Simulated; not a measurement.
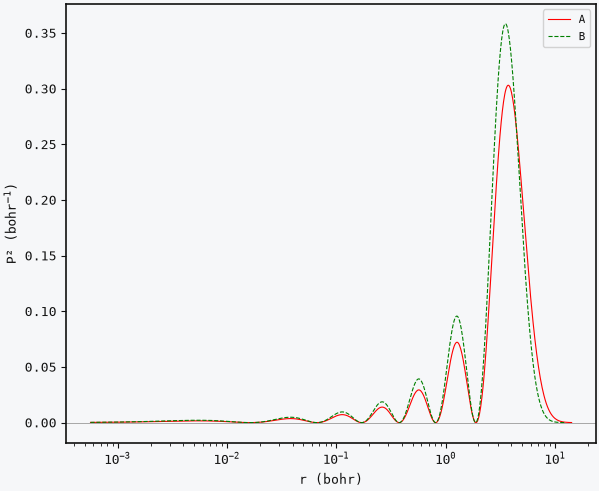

Two charge states of actinium were computed: Ac in [Rn] 6d1 7s2 (high spin); Ac⁺ in [Rn] 7s2. Method: scalar-relativistic Kohn-Sham, BLYP, spin-polarised, spherical densities, point nucleus; computed with the in-house radial solver.

The plot shows P² of the 7s down orbital in both runs (large components where relativistic).

**Assign A and B.**

A is Ac in [Rn] 6d1 7s2 (high spin) (⟨r⟩ = 4.39 bohr, eigenvalue −3.63 eV); B is Ac⁺ in [Rn] 7s2 (⟨r⟩ = 3.94 bohr, eigenvalue −9.15 eV). Fewer electrons screen less, so the orbital shrinks.

Time and hardware: of two timed runs behind this, the shorter took 0.56 s of wall time and the longer 0.6 s, on one thread (processor not recorded).
